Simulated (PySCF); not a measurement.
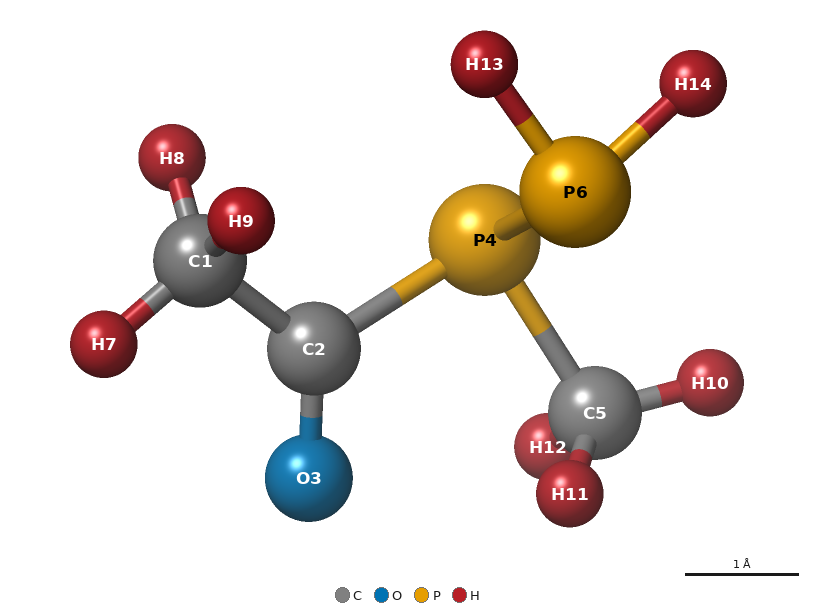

Numbered structure. Geometry: a distorted geometry made from a computed GFN2-xTB structure, not a minimum.

Q: Describe the coordination of atom 2.

A: C2 has 3 neighbours (C1 at 1.47, O3 at 1.20, P4 at 1.90 Å); the arrangement is trigonal planar.

Q: Describe the coordination of atom 4.

A: P4 has 3 neighbours (C2 at 1.90, C5 at 1.86, P6 at 2.28 Å); the arrangement is trigonal pyramidal.

Q: What is the geometry at C1?

A: C1 has 4 neighbours (C2 at 1.47, H7 at 1.15, H8 at 1.12, H9 at 1.13 Å); the arrangement is tetrahedral.

Q: What is the geometry at P6?

A: P6 has 3 neighbours (P4 at 2.28, H13 at 1.43, H14 at 1.46 Å); the arrangement is trigonal pyramidal.

Q: What is the dihedral angle O3–C2–P4–P6?

A: 117° in size, that is anticlinal.

Cost: the PBE0/pcSseg-1 NMR shielding run behind this (14 atoms in its input) needed 63 s of wall time on one thread (processor not recorded).
